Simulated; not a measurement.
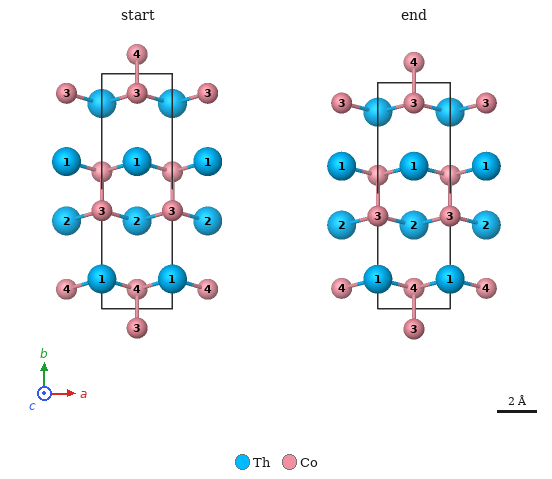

The structure of a crystal of ThCo (built on the CrB type) (coarse preliminary run) before (left) and after (right) a relaxation, at one scale.

Style: ball-and-stick. Shown: the conventional cell (2 times the calculation's cell), along the c axis. Lengths and directions refer to the drawn axes.

Case: volume 21.975 Å^3/atom.

All numbers below come from DFT PBEsol, scalar-relativistic, plane waves, PAW. Set-up: plane-wave cutoff 420 eV; k-point mesh 6 × 6 × 6; occupations gaussian; smearing width 0.05 eV; collinear spin; cell relaxed at fixed volume; force threshold 0.04 eV/Å; at most 40 steps.

What changed between the two?

Answer. After 3 accepted moves (5 points after the start) the energy has fallen by 9.5 meV per atom. The largest force component goes from 0.17 to 0.023 eV/Å. The pressure goes from −7.07 to −9.50 GPa. The line search rejected the trial step at point 1 of the run. The SCF was repeated once at an unchanged geometry on a basis and grid sized afresh for the cell, which shifted the energy by 0.1 meV per atom at most. The largest moves relative to the cell, 0.088 Å, are those of Co3 and Co4. Co4 goes along +b. By element the largest moves are Co 0.088 Å, Th 0.047 Å. The drawn cell changes at constant volume: a 3.684 → 3.773 Å (+2.4 %), b 12.253 → 11.793 Å (−3.8 %), c 3.894 → 3.951 Å (+1.4 %). Among the contacts that change: Th1–Co3 3.565 → 3.296 Å, Co3–Co4 2.810 → 2.902 Å, Th1–Co3 (another image) 3.155 → 3.212 Å, Th1–Co4 2.733 → 2.772 Å. Bond angles that change, for instance: Th2–Co3–Th2 157.4° → 160.3°, Co4–Th1–Co4 157.4° → 160.3°. The space group stays Cmcm (No. 63). The program noted that the starting moments weren't kept. The run took 36 s on 4 threads of Intel(R) Xeon(R) Platinum 8375C CPU @ 2.90GHz (Ice Lake) (shared host), peak memory 0.7 GiB.
